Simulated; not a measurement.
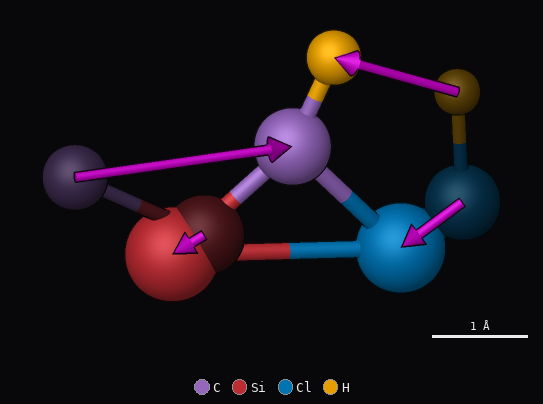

A relaxation of CHClSi. The starting structure is drawn faded, the final one solid; purple arrows show the displacements, at their true length. The two geometries are superimposed by the best rigid fit.

A ball-and-stick model, seen at a tilt.

Level of theory: RKS PBE0-D4/def2-TZVP. (force threshold 0.005 eV/Å; at most 200 steps)

### Atoms of which element are displaced furthest, and by how much?

Carbon: up to 2.39 Å, against 1.48 Å for hydrogen.

### What happened in the run?

The energy falls by 4.890 eV in 21 accepted moves (22 points after the start). Largest force component: 0.6 eV/Å at the start, 0.00073 eV/Å at the end. The line search rejected the trial step at point 17 of the run, counted from 0. The C atom moves most after the best rigid fit: 2.39 Å. Largest moves by element: C 2.39 Å, H 1.48 Å, Cl 0.81 Å, Si 0.40 Å. Some distances before and after: C–H 4.224 → 1.079 Å, C–Cl 4.358 → 1.807 Å, Cl–H 1.303 → 2.453 Å, Cl–Si 2.839 → 2.529 Å. New bonds form, among them: C–Cl (4.36 → 1.81 Å), C–H (4.22 → 1.08 Å). Bonds break, among them: Cl–H (1.30 → 2.45 Å). Cost: 35 s on 2 threads of Arm Neoverse V2, on a shared host.

Limits of the set-up: the start holds two separate molecules, 2.8 Å apart at their closest, whose relative position is a soft coordinate.
